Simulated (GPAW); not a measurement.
# Eigenchannels: furandithiol between two Pt chains

The transmission of furandithiol between two Pt chains is taken apart here into eigenchannels, independent ways through the junction (PBE in GPAW, DZP basis). They are numbered by size at each energy, so that one number can stand for different waves at different energies. Spin–orbit coupling is left out. Both spins are treated alike.

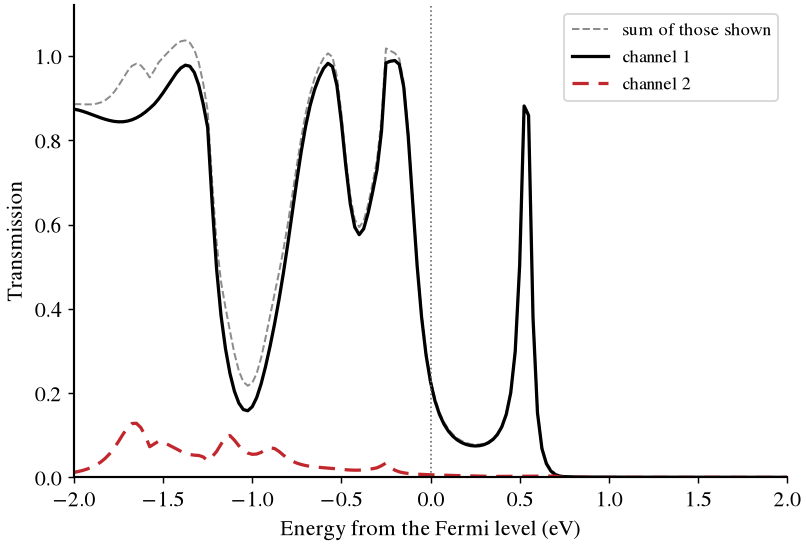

At the Fermi level channel 1, channel 2 and channel 3 pass 0.23, 0.01 and 0.00 of an electron wave for each spin; at low temperature practically all the current takes one of them. In this window channel 2 passes more than a tenth only between −1.73 and −1.62 eV. The leads are straight, evenly spaced chains, which a free chain of such atoms needn't be. Between the leads the chain isn't straight: an atom stands 1.1 Å off the axis.

Values given without a source come from calculations.

The run (GPAW, transmission, PBE, LCAO, H2Pt16C4S2O, 25 atoms, k-mesh 1×1×2, basis dzp, transverse mesh 1×1) took 6.7 min on 1 thread of Arm Neoverse V2, shared host.
